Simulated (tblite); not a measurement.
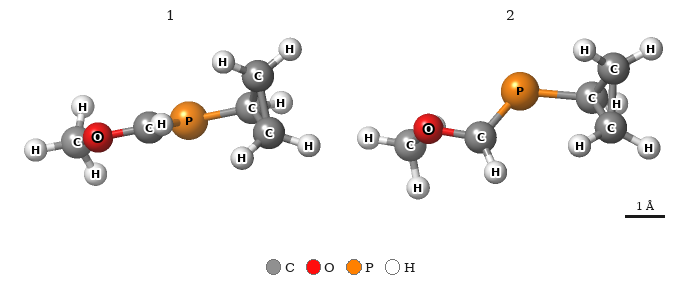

Two geometries of C5H9OP, drawn at one scale. One is the start of a relaxation, the other its converged end. A ball-and-stick model, seen from a free direction.

These are results of tblite 0.8.0, GFN2-xTB geometry optimisation, gas phase, not measurements. 

Question: Which geometry has the lower energy?

Answer: Structure 1 is the relaxed one. The energy falls by 1.105 eV in 137 geometry steps. An H atom moves most after the best rigid fit: 1.35 Å. Largest moves by element: H 1.35 Å, P 1.09 Å, C 0.45 Å, O 0.35 Å. Among the contacts that change: C–H 1.121 → 1.080 Å, C–C 1.519 → 1.493 Å, C–O 1.370 → 1.345 Å, C–P 1.864 → 1.840 Å. Among the angles between lasting bonds that change: C–P–C 120.9° → 101.7°, O–C–H 121.9° → 110.1°, P–C–H 120.9° → 109.5°. Groups turn about C–O by about 85°, C–P by about 65°. Cost: 0.66 s on 1 thread of Intel(R) Xeon(R) 6975P-C (shared host).
